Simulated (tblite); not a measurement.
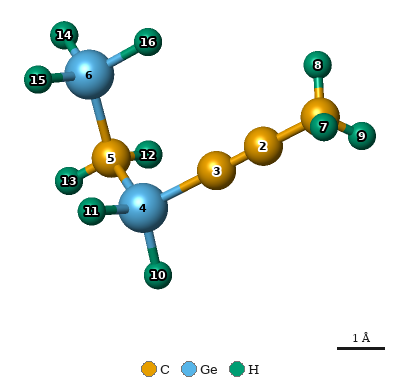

This is the input geometry for a relaxation of C$_{4}$H$_{10}$Ge$_{2}$. A ball-and-stick model, seen at a tilt.

The calculation used GFN2-xTB geometry optimisation, gas phase (tblite 0.8.0).

```xyz
16

C     3.1708    1.2777   -0.2348
C     2.0466    0.3351   -0.1833
C     1.1447   -0.4543   -0.1200
Ge   -0.3097   -1.6648   -0.0508
C    -1.9811   -0.7248   -0.3330
Ge   -2.2444    0.5947    1.0629
H     3.9847    0.9343    0.4207
H     2.8208    2.2825    0.1103
H     3.5353    1.3502   -1.2768
H    -0.1342   -2.7551   -1.1331
H    -0.3433   -2.3469    1.3519
H    -1.9485   -0.2157   -1.3229
H    -2.8267   -1.4441   -0.3178
H    -3.5734    1.3404    0.8285
H    -2.2786   -0.1115    2.4419
H    -1.0705    1.6112    1.0534
```

What does the optimiser find from here?

Over 37 geometry steps the energy falls by 3.83 kcal/mol. H11 moves most after the best rigid fit: 0.14 Å. Largest moves by element: H 0.14 Å, C 0.07 Å, Ge 0.05 Å. Among the contacts that change: Ge4–H11 1.560 → 1.503 Å, Ge6–H15 1.550 → 1.495 Å, Ge6–H14 1.542 → 1.501 Å, Ge4–H10 1.546 → 1.509 Å. Among the angles between lasting bonds that change: C5–Ge4–H11 108.9° → 111.8°, H14–Ge6–H15 109.7° → 107.3°, Ge4–C5–Ge6 110.0° → 112.2°.

Step by step:

```tsv
step	E − E(0), kcal/mol
0	0.00
1	-1.27
2	-2.36
3	-2.89
4	-3.21
5	-3.37
6	-3.47
7	-3.52
8	-3.57
9	-3.64
10	-3.69
11	-3.72
13	-3.74
14	-3.75
16	-3.77
17	-3.77
19	-3.78
20	-3.78
21	-3.79
23	-3.79
24	-3.80
26	-3.81
27	-3.81
28	-3.82
30	-3.83
31	-3.83
33	-3.83
34	-3.83
36	-3.83
37	-3.83
```

Final geometry:

```xyz
16

C     3.1515    1.2632   -0.2356
C     2.0722    0.3019   -0.1842
C     1.1798   -0.5079   -0.1351
Ge   -0.2830   -1.7031   -0.0577
C    -1.9702   -0.7178   -0.3195
Ge   -2.2676    0.6288    1.0746
H     3.9666    0.9416    0.4120
H     2.7957    2.2375    0.0992
H     3.5238    1.3535   -1.2560
H    -0.1021   -2.7455   -1.1334
H    -0.2451   -2.3992    1.2736
H    -1.9496   -0.2291   -1.2944
H    -2.8036   -1.4210   -0.3300
H    -3.5662    1.3479    0.8530
H    -2.3294    0.0067    2.4322
H    -1.1802    1.6514    1.0986
```

The end point in the same view:

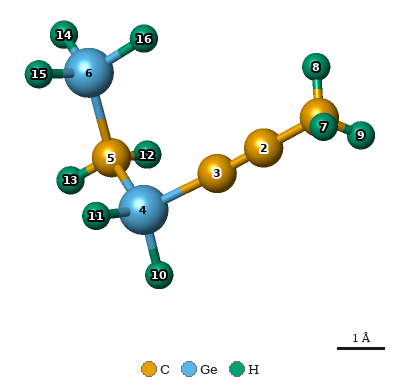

The GFN2-xTB geometry optimisation behind this (16 atoms in its input) took 0.25 s of wall time on one thread of Arm Neoverse V1, with a peak memory of 0.18 GiB. The host was shared, so the time is rough.
